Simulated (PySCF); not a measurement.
## Excited-state calculation, with input and output: C₂H₅F₃OSi

The run: excited-state calculation of C₂H₅F₃OSi, SMILES FC(F)(F)CO[SiH3]. Method and program: TDA OLYP/IGLO-II, vertical, gas phase, core orbitals frozen in the response (PySCF 2.14.0).

The run did not end well. The geometry comes from this level: GFN2-xTB.

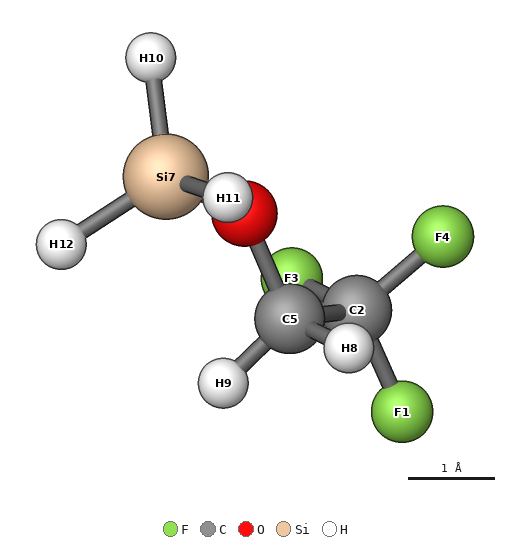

**Figure 1.** The structure (ball-and-stick view, seen at a tilt; atoms are numbered from 1 in the order of the input). Bond lengths as drawn: C–C 1.53 Å, C–F 1.33 to 1.34 Å, C–H 1.10 Å, C–O 1.38 Å, H–Si 1.45 to 1.47 Å and O–Si 1.63 Å.

Input file
```
{"job": {"kind": "uv", "xc": "OLYP", "basis": "IGLO-II", "nstates": 25, "ntriplets": 0, "tda": true, "max_iter": 1, "scf": {"max_cycle": 85}}, "charge": 0, "multiplicity": 1}
F     -2.886952    -0.182631    -0.451369
C     -1.825133    -0.177182     0.374030
F     -1.856935    -1.328745     1.048188
F     -2.029690     0.803368     1.256313
C     -0.530594     0.004326    -0.413878
O      0.530922     0.001062     0.462601
Si     2.124029     0.158164     0.135751
H     -0.608464     0.953755    -0.959769
H     -0.467448    -0.820006    -1.136284
H      2.620068     0.062100     1.494041
H      2.373685     1.439699    -0.528745
H      2.557709    -0.914597    -0.762776
```

The first line tells a small driver script what to run in PySCF; the rest is the geometry in Å.

Hardware: 1 CPU thread, shared host.

Launched with:
```bash
OMP_NUM_THREADS=1 python <driver script> task.json out
```

Log
```
final grid: 107224 points
cycle   1  E = -743.2549323289  dE =  9.797e-01  |g| = 1.182e+00  |ddm| = 2.708e+00
cycle   2  E = -742.5060602818  dE =  7.489e-01  |g| = 2.402e+00  |ddm| = 2.510e+00
cycle   3  E = -743.4675074997  dE = -9.614e-01  |g| = 2.160e-01  |ddm| = 2.062e+00
cycle   4  E = -743.4726756966  dE = -5.168e-03  |g| = 1.536e-01  |ddm| = 2.366e-01
cycle   5  E = -743.4762708074  dE = -3.595e-03  |g| = 2.174e-02  |ddm| = 9.085e-02
cycle   6  E = -743.4763465026  dE = -7.570e-05  |g| = 8.173e-03  |ddm| = 1.693e-02
cycle   7  E = -743.4763600800  dE = -1.358e-05  |g| = 1.691e-03  |ddm| = 6.060e-03
cycle   8  E = -743.4763604232  dE = -3.432e-07  |g| = 8.951e-04  |ddm| = 1.389e-03
cycle   9  E = -743.4763605496  dE = -1.264e-07  |g| = 1.713e-04  |ddm| = 5.480e-04
cycle  10  E = -743.4763605544  dE = -4.749e-09  |g| = 4.928e-05  |ddm| = 1.392e-04
cycle  11  E = -743.4763605548  dE = -4.577e-10  |g| = 1.167e-05  |ddm| = 4.122e-05
converged SCF energy = -743.4763605548

Static polarisability (au): isotropic 51.699, principal 48.131 49.465 57.500

Singlet excitations
state   eV       nm        f      main configurations
  1   6.5537    189.2   0.00353   H->L 1.00
  2   7.2404    171.2   0.01740   H-1->L 0.98
  3   8.0777    153.5   0.07301   H->L+1 0.97
  4   8.2457    150.4   0.00602   H->L+2 0.96
  5   8.4035    147.5   0.00560   H-2->L 0.93
  6   8.4067    147.5   0.00166   H->L+4 0.53, H->L+3 0.29, H-3->L 0.12
  7   8.5227    145.5   0.01823   H-1->L+1 0.50, H->L+3 0.28, H->L+4 0.15
  8   8.5697    144.7   0.01314   H-3->L 0.84
  9   8.7056    142.4   0.03285   H->L+5 0.46, H-1->L+1 0.13, H->L+3 0.13
 10   8.7320    142.0   0.00073   H-4->L 0.99
 11   9.0126    137.6   0.05737   H-1->L+2 0.67, H->L+5 0.13, H-1->L+1 0.08
 12   9.0431    137.1   0.00612   H-1->L+3 0.58, H-1->L+4 0.31
 13   9.1811    135.0   0.17438   H-1->L+4 0.47, H-1->L+3 0.26, H->L+5 0.09
 14   9.2049    134.7   0.00077   H-5->L 0.93
 15   9.2634    133.8   0.05260   H-6->L 0.91
 16   9.3111    133.2   0.00139   H->L+6 0.90
 17   9.4353    131.4   0.09358   H-1->L+5 0.88
 18   9.4964    130.6   0.01061   H-7->L 0.33, H-1->L+2 0.16, H->L+5 0.15
 19   9.7086    127.7   0.03932   H-2->L+1 0.51, H-7->L 0.24
 20   9.8181    126.3   0.06173   H-2->L+1 0.42, H-7->L 0.26
 21   9.9826    124.2   0.00706   H-3->L+1 0.86
 22  10.0679    123.1   0.02312   H-1->L+6 0.93
 23  10.1008    122.7   0.00439   H-2->L+3 0.43, H-3->L+2 0.29, H-2->L+4 0.23
 24  10.1498    122.2   0.05932   H-2->L+4 0.49, H-2->L+3 0.26, H-2->L+2 0.10
 25  10.1718    121.9   0.00070   H-4->L+1 0.94
```

Outcome

| quantity | value |
| --- | --- |
| outcome | not converged |
| total energy | −743.476361 hartree |
| HOMO | −7.00 eV |
| LUMO | −0.56 eV |
| dipole moment | 2.64 D |
| mean polarisability | 51.70 a.u. |
| lowest excitation | 6.55 eV |
| wall time | 20 s |
| peak memory | 0.72 GiB |

Diagnosis

Some settings of this run were drawn to be unusual or wrong. The run did not converge. At least one of its steps failed, so the values that rest on that step are not results. Checks after the run noted: response equations did not converge.

Hardware: one thread of Arm Neoverse V1. The machine was shared with other jobs.
